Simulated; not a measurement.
# interstitial C in Nb: molecular dynamics

Aim: see whether the interstitial stays in its void or moves on. The start is relaxed first. Runs: 250 steps of 1 fs under a Nosé-Hoover thermostat at 1200 K; 200 steps of 1 fs under a Nosé-Hoover thermostat at 1680 K. The host cell (bcc) has 16 atoms; the extra atom is the last.

Program: an electronic-structure code. Level of theory: DFT PBE+D3(BJ), plane waves, PAW, scalar-relativistic, no spin polarisation. These are calculated values, not measurements.

## (1) Starting point

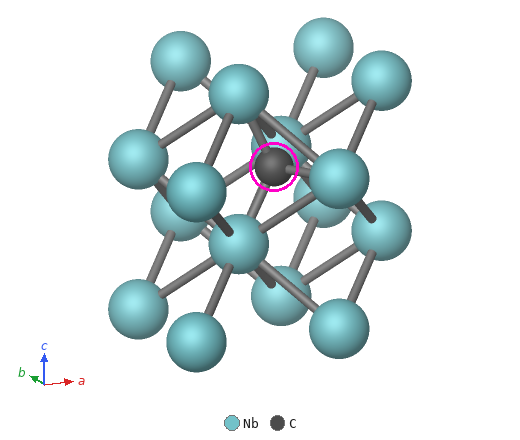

Start, viewed slightly off an axis; niobium teal, carbon dark grey. Each atom of the cell is drawn once, at one copy chosen for all pictures, so bonds across the cell's faces may be missing. Ringed: C17.

The coordinates stand in the first input below.

## (2) Preparing the start

input.yaml reads:

```yaml
accuracy: low
crystal:
  lattice:
    - [6.6, 0.0, 0.0]
    - [0.0, 6.6, 0.0]
    - [0.0, 0.0, 6.6]
  atoms:
    - { symbol: Nb, position: [0.0, 0.0, 0.0] }
    - { symbol: Nb, position: [0.5, 0.0, 0.0] }
    - { symbol: Nb, position: [0.0, 0.5, 0.0] }
    - { symbol: Nb, position: [0.0, 0.0, 0.5] }
    - { symbol: Nb, position: [0.25, 0.25, 0.25] }
    - { symbol: Nb, position: [0.5, 0.5, 0.0] }
    - { symbol: Nb, position: [0.5, 0.0, 0.5] }
    - { symbol: Nb, position: [0.75, 0.25, 0.25] }
    - { symbol: Nb, position: [0.0, 0.5, 0.5] }
    - { symbol: Nb, position: [0.25, 0.75, 0.25] }
    - { symbol: Nb, position: [0.25, 0.25, 0.75] }
    - { symbol: Nb, position: [0.5, 0.5, 0.5] }
    - { symbol: Nb, position: [0.75, 0.75, 0.25] }
    - { symbol: Nb, position: [0.75, 0.25, 0.75] }
    - { symbol: Nb, position: [0.25, 0.75, 0.75] }
    - { symbol: Nb, position: [0.75, 0.75, 0.75] }
    - { symbol: C, position: [0.8739232, 0.7507371, -0.0039426] }
basis:
  ecutwfc: 420.0
kpoints:
  mp_grid: { grid: [2, 2, 2] }
hamiltonian:
  xc: pbe
  dispersion: d3bj
scf:
  occupations: { method: fermi_dirac, width: 0.05 }
  lower_state_search: "off"
relax:
  f_tol: 0.08
  max_steps: 25
  adjacent_minimum: "off"
```

Started as:

```sh
$ dft run input.yaml --threads 2 --pin off --max-ram 5120MiB --backend cpu --events-out ev --progress --plain --runs-dir out
```

The log of the run, cut to the lines that bear on the results:

```text
Warning: RAYON_NUM_THREADS=2 ignored (pool sized by the plan → 2); use --threads N
[...]
Pseudopotentials: kind: paw
Pseudopotential: Nb, paw, valence charge 13, recommended cutoff 420 eV (normal), Nb.paw
Pseudopotential: C, paw, valence charge 4, recommended cutoff 420 eV (normal), C.paw
Functional definition: PBE
[...]
Crystal: 17 atoms, lattice volume = 287.496 Å³
Basis set: ecut = 420 eV, 5575 PW (Γ), exchange–correlation on 90×90×90 points (8 copies of the dense FFT grid, shifted against one another)
Bands: 128, of which v1, the nominal top of the filled ones, is band 106 counted from 1 (105 counted from 0)
Symmetry: 1 space group operations
Space group: P1 (ITA 1), of the structure as read, at distance tolerance 6.6e-5 Å
[...]
relax step   1: F+E_penalty+E_count = -73097.50611486 eV  Δ(F+E_penalty+E_count) = +0.000e0 eV  max|allowed force component| = 6.397e0 eV/Å  Δτ_max = 0.0000 Å  (6 SCF iters, dr2 threshold 1.00e-4 eV, accepted)
[...]
relax step   4: F+E_penalty+E_count = -73099.71392067 eV  Δ(F+E_penalty+E_count) = -1.115e-1 eV  max|allowed force component| = 1.020e0 eV/Å  Δτ_max = 0.1489 Å  (6 SCF iters, dr2 threshold 8.09e-5 eV, accepted)
[...]
relax step   5: F+E_penalty+E_count = -73100.01449184 eV  Δ(F+E_penalty+E_count) = -3.006e-1 eV  max|allowed force component| = 1.354e0 eV/Å  Δτ_max = 0.2000 Å  (6 SCF iters, dr2 threshold 1.00e-4 eV, accepted)
SCF iter   1: F=—  HF=-73100.414216 eV  |F-HF|=—  |Δ(HF+E_count)|=         —  Δρ=1.08e-2  dr2=5.57e-1  ethr=3.01e-3  ⟨swp⟩=4.0  Hψ=2096  notcnv=0  defer=37
```

## (3) The output, continued: start relaxed

Output, continued:

```text
preconditioner: auto → Kerker (q_TF=auto, 2.593 Å⁻¹)  [metal: Δε(μ)=0.037 eV  Ē_g=4.023 eV  σ=0.050 eV  W_gap=0.18  n_scr=80 (ndim 8)  ℏωp=20.1 eV  f_vac=0.000  D(μ)=12.88/eV (n_scr^D=92)]
SCF iter   2: F=—  HF=-73100.354201 eV  |F-HF|=—  |Δ(HF+E_count)|=   6.00e-2  Δρ=6.15e-3  dr2=1.68e-1  ethr=2.63e-4  ⟨swp⟩=2.2  Hψ=1563  notcnv=0  defer=53
SCF iter   3: F=—  HF=-73100.328036 eV  |F-HF|=—  |Δ(HF+E_count)|=   2.62e-2  Δρ=9.35e-4  dr2=2.32e-3  ethr=7.92e-5  ⟨swp⟩=2.0  Hψ=1387  notcnv=0  defer=53
SCF iter   4: F=—  HF=-73100.327479 eV  |F-HF|=—  |Δ(HF+E_count)|=   5.57e-4  Δρ=2.65e-4  dr2=2.25e-4  ethr=1.09e-6  ⟨swp⟩=2.0  Hψ=1308  notcnv=0  defer=53
iter 5 did not close the SCF: its close was put off for the readings that it lacked (scf_convergence_deferred on its scf_iter line)
SCF iter   5: F=-73100.327459 eV  HF=-73100.327463 eV  |F-HF|=3.69e-6  |Δ(HF+E_count)|=   1.66e-5  Δρ=4.37e-5  dr2=7.02e-6  ethr=1.06e-7  ⟨swp⟩=2.0  Hψ=1316  notcnv=0  defer=53
SCF iter   6: F=-73100.327462 eV  HF=-73100.327463 eV  |F-HF|=1.37e-7  |Δ(HF+E_count)|=   2.80e-7  Δρ=9.31e-6  dr2=2.81e-7  ethr=3.31e-9  ⟨swp⟩=2.0  Hψ=2600  notcnv=0
SCF 6 converged in 6 iterations: F = -73100.327462 eV  dr2 = 2.81e-7
relax step   6: F+E_penalty+E_count = -73100.32746246 eV  Δ(F+E_penalty+E_count) = -3.130e-1 eV  max|allowed force component| = 1.290e0 eV/Å  Δτ_max = 0.2000 Å  (6 SCF iters, dr2 threshold 1.00e-4 eV, accepted)
SCF iter   1: F=—  HF=-73100.611441 eV  |F-HF|=—  |Δ(HF+E_count)|=         —  Δρ=1.06e-2  dr2=6.18e-1  ethr=2.27e-3  ⟨swp⟩=4.1  Hψ=2034  notcnv=0  defer=43
preconditioner: auto → Kerker (q_TF=auto, 2.593 Å⁻¹)  [metal: Δε(μ)=0.040 eV  Ē_g=4.021 eV  σ=0.050 eV  W_gap=0.19  n_scr=80 (ndim 8)  ℏωp=20.1 eV  f_vac=0.000  D(μ)=13.24/eV (n_scr^D=122)]
SCF iter   2: F=—  HF=-73100.538917 eV  |F-HF|=—  |Δ(HF+E_count)|=   7.25e-2  Δρ=5.84e-3  dr2=1.76e-1  ethr=2.92e-4  ⟨swp⟩=2.0  Hψ=1560  notcnv=0  defer=53
SCF iter   3: F=—  HF=-73100.507799 eV  |F-HF|=—  |Δ(HF+E_count)|=   3.11e-2  Δρ=9.51e-4  dr2=3.09e-3  ethr=8.31e-5  ⟨swp⟩=2.0  Hψ=1400  notcnv=0  defer=53
SCF iter   4: F=—  HF=-73100.507057 eV  |F-HF|=—  |Δ(HF+E_count)|=   7.41e-4  Δρ=2.00e-4  dr2=1.59e-4  ethr=1.46e-6  ⟨swp⟩=2.0  Hψ=1313  notcnv=0  defer=53
iter 5 did not close the SCF: its close was put off for the readings that it lacked (scf_convergence_deferred on its scf_iter line)
SCF iter   5: F=-73100.507043 eV  HF=-73100.507045 eV  |F-HF|=2.51e-6  |Δ(HF+E_count)|=   1.23e-5  Δρ=4.18e-5  dr2=5.64e-6  ethr=7.48e-8  ⟨swp⟩=2.0  Hψ=1274  notcnv=0  defer=53
SCF iter   6: F=-73100.507045 eV  HF=-73100.507045 eV  |F-HF|=9.64e-8  |Δ(HF+E_count)|=   3.14e-7  Δρ=8.09e-6  dr2=2.15e-7  ethr=2.66e-9  ⟨swp⟩=2.0  Hψ=2479  notcnv=0
SCF 7 converged in 6 iterations: F = -73100.507045 eV  dr2 = 2.15e-7
relax step   7: F+E_penalty+E_count = -73100.50704466 eV  Δ(F+E_penalty+E_count) = -1.796e-1 eV  max|allowed force component| = 1.282e0 eV/Å  Δτ_max = 0.1954 Å  (6 SCF iters, dr2 threshold 1.00e-4 eV, accepted)
SCF iter   1: F=—  HF=-73100.592575 eV  |F-HF|=—  |Δ(HF+E_count)|=         —  Δρ=4.87e-3  dr2=1.44e-1  ethr=4.92e-4  ⟨swp⟩=4.1  Hψ=1849  notcnv=0  defer=62
preconditioner: auto → Kerker (q_TF=auto, 2.593 Å⁻¹)  [metal: Δε(μ)=0.102 eV  Ē_g=4.019 eV  σ=0.050 eV  W_gap=0.43  n_scr=80 (ndim 8)  ℏωp=20.1 eV  f_vac=0.000  D(μ)=12.55/eV (n_scr^D=92)]
SCF iter   2: F=—  HF=-73100.582849 eV  |F-HF|=—  |Δ(HF+E_count)|=   9.73e-3  Δρ=2.66e-3  dr2=3.59e-2  ethr=6.77e-5  ⟨swp⟩=1.2  Hψ=1192  notcnv=0  defer=58
SCF iter   3: F=—  HF=-73100.579057 eV  |F-HF|=—  |Δ(HF+E_count)|=   3.79e-3  Δρ=4.45e-4  dr2=5.02e-4  ethr=1.69e-5  ⟨swp⟩=2.0  Hψ=1117  notcnv=0  defer=58
iter 4 did not close the SCF: its close was put off for the readings that it lacked (scf_convergence_deferred on its scf_iter line)
SCF iter   4: F=-73100.579009 eV  HF=-73100.579021 eV  |F-HF|=1.22e-5  |Δ(HF+E_count)|=   3.62e-5  Δρ=9.01e-5  dr2=2.59e-5  ethr=2.37e-7  ⟨swp⟩=2.0  Hψ=1306  notcnv=0  defer=58
iter 5 did not close the SCF: its close was put off for the readings that it lacked (scf_convergence_deferred on its scf_iter line)
SCF iter   5: F=-73100.579019 eV  HF=-73100.579020 eV  |F-HF|=5.66e-7  |Δ(HF+E_count)|=   1.14e-6  Δρ=2.38e-5  dr2=1.48e-6  ethr=1.22e-8  ⟨swp⟩=2.1  Hψ=1333  notcnv=0  defer=58
SCF iter   6: F=-73100.579020 eV  HF=-73100.579020 eV  |F-HF|=2.02e-8  |Δ(HF+E_count)|=   7.46e-8  Δρ=3.74e-6  dr2=4.34e-8  ethr=7.00e-10  ⟨swp⟩=1.0  Hψ=2361  notcnv=0
SCF 8 converged in 6 iterations: F = -73100.579020 eV  dr2 = 4.34e-8
relax step   8: F+E_penalty+E_count = -73100.57901996 eV  Δ(F+E_penalty+E_count) = -7.198e-2 eV  max|allowed force component| = 1.819e-1 eV/Å  Δτ_max = 0.0486 Å  (6 SCF iters, dr2 threshold 1.00e-4 eV, accepted)
SCF iter   1: F=—  HF=-73100.582000 eV  |F-HF|=—  |Δ(HF+E_count)|=         —  Δρ=8.30e-4  dr2=2.28e-3  ethr=3.02e-5  ⟨swp⟩=2.1  Hψ=1702  notcnv=0  defer=57
preconditioner: auto → Kerker (q_TF=auto, 2.593 Å⁻¹)  [metal: Δε(μ)=0.089 eV  Ē_g=4.014 eV  σ=0.050 eV  W_gap=0.40  n_scr=80 (ndim 8)  ℏωp=20.1 eV  f_vac=0.000  D(μ)=12.80/eV (n_scr^D=92)]
SCF iter   2: F=—  HF=-73100.581795 eV  |F-HF|=—  |Δ(HF+E_count)|=   2.05e-4  Δρ=4.95e-4  dr2=7.22e-4  ethr=1.07e-6  ⟨swp⟩=1.0  Hψ=1184  notcnv=0  defer=57
SCF iter   3: F=—  HF=-73100.581692 eV  |F-HF|=—  |Δ(HF+E_count)|=   1.03e-4  Δρ=5.93e-5  dr2=8.13e-6  ethr=3.41e-7  ⟨swp⟩=2.0  Hψ=1301  notcnv=0  defer=57
SCF iter   4: F=—  HF=-73100.581475 eV  |F-HF|=—  |Δ(HF+E_count)|=   2.18e-4  Δρ=1.01e-5  dr2=2.78e-7  ethr=3.83e-9  ⟨swp⟩=2.1  Hψ=1402  notcnv=0  defer=57
iter 5 did not close the SCF: its close was put off for the readings that it lacked (scf_convergence_deferred on its scf_iter line)
SCF iter   5: F=-73100.581475 eV  HF=-73100.581475 eV  |F-HF|=4.02e-9  |Δ(HF+E_count)|=   1.85e-8  Δρ=2.29e-6  dr2=1.24e-8  ethr=1.31e-10  ⟨swp⟩=2.2  Hψ=1653  notcnv=0  defer=57
SCF iter   6: F=-73100.581475 eV  HF=-73100.581475 eV  |F-HF|=2.47e-10  |Δ(HF+E_count)|=  5.53e-10  Δρ=3.98e-7  dr2=5.22e-10  ethr=5.85e-12  ⟨swp⟩=2.0  Hψ=2583  notcnv=0
SCF 9 converged in 6 iterations: F = -73100.581475 eV  dr2 = 5.22e-10
relax step   9: F+E_penalty+E_count = -73100.58147456 eV  Δ(F+E_penalty+E_count) = -2.455e-3 eV  max|allowed force component| = 2.796e-2 eV/Å  Δτ_max = 0.0083 Å  (6 SCF iters, accepted)
SCF converged after 6 iterations
Free energy (F): -73100.581475 eV
Harris-Foulkes:  -73100.581475 eV  (|F-HF|=2.47e-10)
Internal energy: -73100.474473 eV  (E = F + TS)
E sigma→0 (E₀):  -73100.527974 eV
Entropy (-TS):   -0.107001 eV (-6.294 meV/atom)
Fermi energy:    18.207483 eV
--- Per-component energies (eV) ---
  E_band       = -979.586082
  E_kinetic    = 6429.833002
  E_local      = -11021.974557  (includes V_loc(G=0)·N_el)
  E_nonlocal   = 1942.119574
  E_hartree    = 3441.042793
  E_xc         = -2868.122079
  E_vxc        = -3482.022207  (∫ρ·V_xc dr)
  E_paw        = -49273.604193  (= ΣΔE_a)
  E_vpaw       = -1729.627611  (= ΣTr[D̂ρ^β])
  E_aug_tail   = 0.000121  (compensation charges beyond the density's cutoff)
  E_ewald      = -21737.530165
  E_disp       = -12.238971  (pairwise vdW)
  E_smearing   = -0.107001  (= −TS)
  E_closure    = 0.000000  (closes the sum)
  Σ components = -73100.581475   (vs F -73100.581475, Δ=0.00e0)
--- Forces (eV/Å), atoms counted from 1 ---
  atom   1  Nb     0.00530839     0.00541304     0.00034174
  atom   2  Nb    -0.01430158     0.00875393     0.00105669
  atom   3  Nb     0.00936034    -0.00902435     0.00030464
  atom   4  Nb    -0.00216376    -0.00477443     0.00244166
  atom   5  Nb    -0.00362406    -0.00002830     0.00976922
  atom   6  Nb    -0.01006398    -0.00508750     0.00113942
  atom   7  Nb     0.00388421    -0.00019385    -0.00167054
  atom   8  Nb    -0.00147119     0.00035436    -0.01574038
  atom   9  Nb    -0.00294895     0.00500957     0.00219134
  atom  10  Nb     0.00379629    -0.00053253    -0.01509478
  atom  11  Nb     0.00162151     0.00049214    -0.00908482
  atom  12  Nb     0.00292376    -0.00014885    -0.00182081
  atom  13  Nb     0.00550585     0.00025552     0.02795509
  atom  14  Nb     0.00140223    -0.00019882     0.01274554
  atom  15  Nb    -0.00316823     0.00004014     0.00974946
  atom  16  Nb     0.00092966    -0.00044238    -0.02402436
  atom  17  C      0.00300759     0.00011308    -0.00025971
  max |Σ_I F_I| component: 1.93e-6 eV/Å
--- Relaxed structure (9 steps of the walk, 9 accepted, 0 SCFs on fresh bases) ---
  F+E_penalty+E_count = -73100.58147456 eV   max|allowed force component| = 2.796e-2 eV/Å
  atoms:
    - { symbol: Nb, position: [0.001212128475653605, -0.006044018059753437, -0.0002364748658044768] }
    - { symbol: Nb, position: [0.5135053339050607, -0.006082155033781389, -0.00023507899194434516] }
    - { symbol: Nb, position: [0.0011567563320443307, 0.5061801579199723, -0.00023575550331685337] }
    - { symbol: Nb, position: [0.019147072535378316, 0.011935979363432957, 0.4997264483098315] }
    - { symbol: Nb, position: [0.2573461249239689, 0.2500431868150138, 0.24430043507166582] }
    - { symbol: Nb, position: [0.5134447057838752, 0.506114747617121, -0.00023581072693131414] }
    - { symbol: Nb, position: [0.4953788392532943, 0.011886415226994915, 0.4998057902592653] }
    - { symbol: Nb, position: [0.7573025142188047, 0.2500398685375578, 0.2518149734117134] }
    - { symbol: Nb, position: [0.019148574591045523, 0.48815920395517637, 0.49973173603571025] }
    - { symbol: Nb, position: [0.25722981037198106, 0.7500496605467015, 0.25181960918753765] }
    - { symbol: Nb, position: [0.2572927156887883, 0.25003769545339416, 0.7552271669621304] }
    - { symbol: Nb, position: [0.49538047075663283, 0.48819762537973527, 0.49980964052851284] }
    - { symbol: Nb, position: [0.7571931249344468, 0.7500385294172375, 0.297164773962075] }
    - { symbol: Nb, position: [0.7572948029408786, 0.2500464392397102, 0.7477339408852313] }
    - { symbol: Nb, position: [0.2573053813455148, 0.7500448056085786, 0.7478080767662064] }
    - { symbol: Nb, position: [0.7573089008795864, 0.7500517524341829, 0.7023154816597261] }
    - { symbol: C, position: [0.7572759430630451, 0.7500372055787249, -0.0002575529516093069] }
```

Wall time 44 s (2 threads of AMD EPYC 7B13 (Zen 3), shared host); peak memory 0.86 GiB.

Relaxation path:

```csv
step,energy from step 1 (eV/cell),largest force component (eV/Å)
1,0.0000,6.3968
2,-0.6042,2.3698
3,-2.0963,0.8209
4,-2.2078,1.0204
5,-2.5084,1.3542
6,-2.8213,1.2905
7,-3.0009,1.2822
8,-3.0729,0.1819
9,-3.0754,0.0280
```

Step 1 is the start.

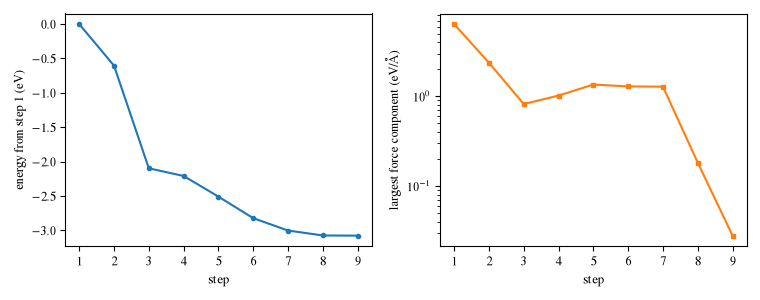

How energy and force went from step to step.

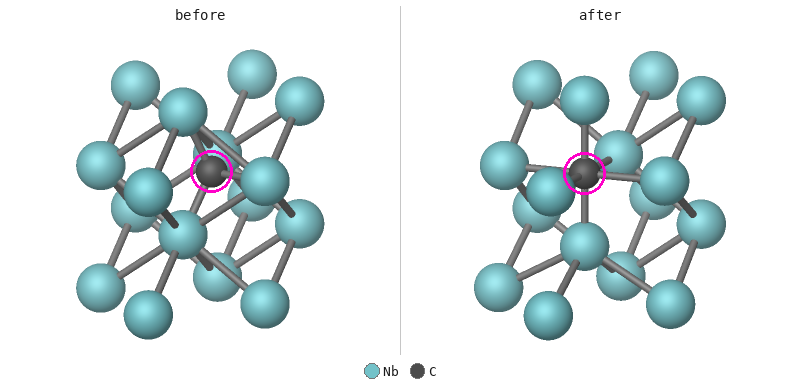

Before and after, at one scale. Each atom of the cell is drawn once, at one copy chosen for all pictures, so bonds across the cell's faces may be missing.

Largest move: C17, 0.77 Å.

## (4) Run 1

250 steps of 1 fs under a Nosé-Hoover thermostat at 1200 K, from the relaxed start.

input.yaml reads:

```yaml
accuracy: low
crystal:
  lattice:
    - [6.6, 0.0, 0.0]
    - [0.0, 6.6, 0.0]
    - [0.0, 0.0, 6.6]
  atoms:
    - { symbol: Nb, position: [0.00121213, -0.00604402, -0.00023647] }
    - { symbol: Nb, position: [0.51350533, -0.00608216, -0.00023508] }
    - { symbol: Nb, position: [0.00115676, 0.50618016, -0.00023576] }
    - { symbol: Nb, position: [0.01914707, 0.01193598, 0.49972645] }
    - { symbol: Nb, position: [0.25734612, 0.25004319, 0.24430044] }
    - { symbol: Nb, position: [0.51344471, 0.50611475, -0.00023581] }
    - { symbol: Nb, position: [0.49537884, 0.01188642, 0.49980579] }
    - { symbol: Nb, position: [0.75730251, 0.25003987, 0.25181497] }
    - { symbol: Nb, position: [0.01914857, 0.4881592, 0.49973174] }
    - { symbol: Nb, position: [0.25722981, 0.75004966, 0.25181961] }
    - { symbol: Nb, position: [0.25729272, 0.2500377, 0.75522717] }
    - { symbol: Nb, position: [0.49538047, 0.48819763, 0.49980964] }
    - { symbol: Nb, position: [0.75719312, 0.75003853, 0.29716477] }
    - { symbol: Nb, position: [0.7572948, 0.25004644, 0.74773394] }
    - { symbol: Nb, position: [0.25730538, 0.75004481, 0.74780808] }
    - { symbol: Nb, position: [0.7573089, 0.75005175, 0.70231548] }
    - { symbol: C, position: [0.75727594, 0.75003721, -0.00025755] }
basis:
  ecutwfc: 420.0
kpoints:
  mp_grid: { grid: [2, 2, 2] }
hamiltonian:
  xc: pbe
  dispersion: d3bj
scf:
  occupations: { method: fermi_dirac, width: 0.05 }
  lower_state_search: "off"
md:
  timestep: 1
  n_steps: 250
  ensemble: nvt_nose_hoover
  temperature: 1200.0
  initial_velocities: maxwell_boltzmann
  seed: 173063
  nose_hoover: { tau: 100.0, chain_length: 5 }
```

Started as:

```sh
$ dft run input.yaml --threads 2 --pin off --max-ram 5120MiB --backend cpu --events-out ev --progress --plain --runs-dir out
```

The log of the run, cut to the lines that bear on the results:

```text
Warning: md: disabling space-group detection — thermal motion breaks the input geometry's symmetry, so no spatial operation reduces the k-mesh or symmetrises the density; time reversal is kept, so that k and −k are solved as one point where they differ and the mesh holds both, and exact [...]
Warning: RAYON_NUM_THREADS=2 ignored (pool sized by the plan → 2); use --threads N
[...]
Pseudopotentials: kind: paw
Pseudopotential: Nb, paw, valence charge 13, recommended cutoff 420 eV (normal), Nb.paw
Pseudopotential: C, paw, valence charge 4, recommended cutoff 420 eV (normal), C.paw
[...]
md step    20: t =    20.00 fs  T =   689.0 K  F+E_penalty+E_count = -73099.51517690 eV  E_kin = 1.424931 eV  conserved = -73098.09870281 eV  (6 SCF iters)
[...]
md step    30: t =    30.00 fs  T =   314.2 K  F+E_penalty+E_count = -73098.72614018 eV  E_kin = 0.649856 eV  conserved = -73098.09774310 eV  (6 SCF iters)
[...]
md step    39: t =    39.00 fs  T =   248.3 K  F+E_penalty+E_count = -73098.57744134 eV  E_kin = 0.513481 eV  conserved = -73098.09843321 eV  (2 SCF iters)
md step    40: t =    40.00 fs  T =   250.9 K  F+E_penalty+E_count = -73098.58121478 eV  E_kin = 0.519002 eV  conserved = -73098.09853431 eV  (6 SCF iters)
```

## (5) More of the same log: dynamics from the start

The log, continued, cut to the lines that bear on the results:

```text
md step    41: t =    41.00 fs  T =   252.4 K  F+E_penalty+E_count = -73098.58233670 eV  E_kin = 0.522001 eV  conserved = -73098.09860873 eV  (3 SCF iters)
[...]
md step    60: t =    60.00 fs  T =   450.5 K  F+E_penalty+E_count = -73098.93363017 eV  E_kin = 0.931657 eV  conserved = -73098.09888541 eV  (6 SCF iters)
[...]
  atom   4  Nb     1.04016560     0.90148069     0.12241874
  atom   5  Nb    -0.75387643    -0.70364956    -0.63597397
  atom   6  Nb    -1.07287512    -0.28657370     0.13086191
  atom   7  Nb    -1.51613737    -0.55358097     1.56643941
  atom   8  Nb     0.40235953    -0.57954236     0.67243372
[...]
--- MD trajectory: 250 steps, t = 0.0 → 250.0 fs ---
  final state: T = 1440.8 K   F+E_penalty+E_count = -73099.33142511 eV   E_kin = 2.979766 eV
  conserved energy: peak-to-peak 3.084e-3 eV (1.814e-4 eV/atom) over 250.0 fs
```

Wall time 16 min (2 threads of AMD EPYC 7B13 (Zen 3), shared host); peak memory 1 GiB.

[end of part 1 of 3]
